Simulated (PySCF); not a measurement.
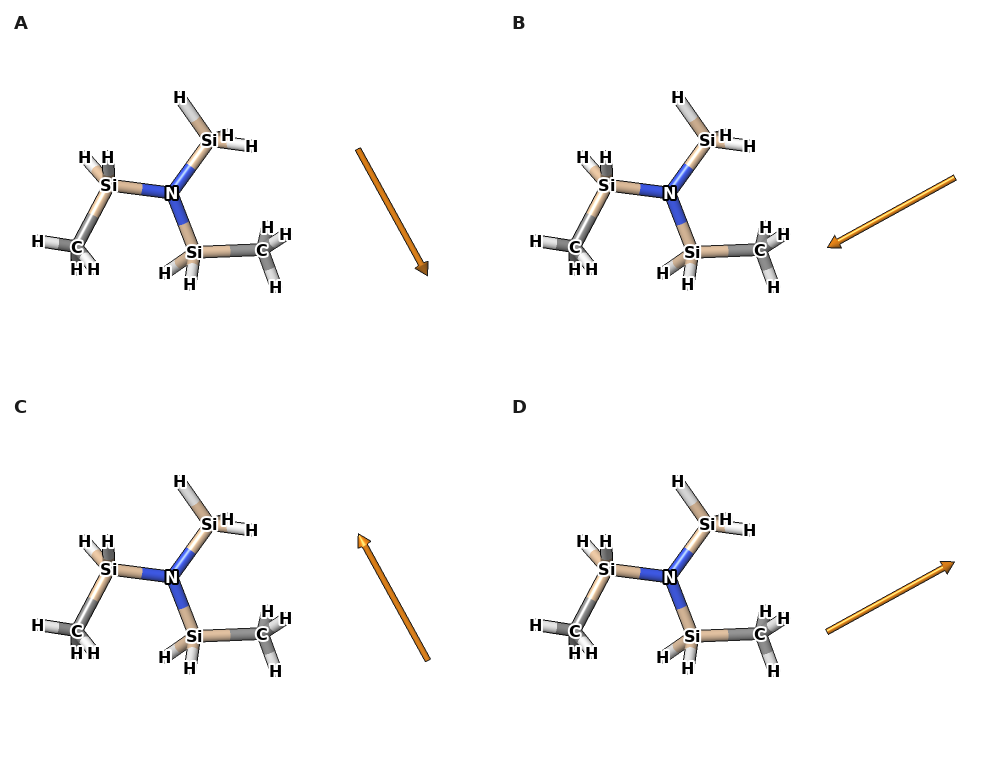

The same molecule four times, each with an arrow. The computed structure is the end point of a GFN2-xTB optimisation. No frequency run is at hand to confirm it as a minimum. Method: PBE0/pcSseg-1, gas phase (PySCF 2.14.0).

**Which arrow points along the dipole moment, from the negative to the positive end?**

A. The dipole moment is 0.61 D.

The geometry is semi-empirical. Around Si such bond lengths and angles can be off by a tenth of an ångström or more and by several degrees, and values that hang on the shape move with them.

Run time: the PBE0/pcSseg-1 NMR shielding run behind this (19 atoms in its input) needed 30 s (wall time) on one thread (processor not recorded).
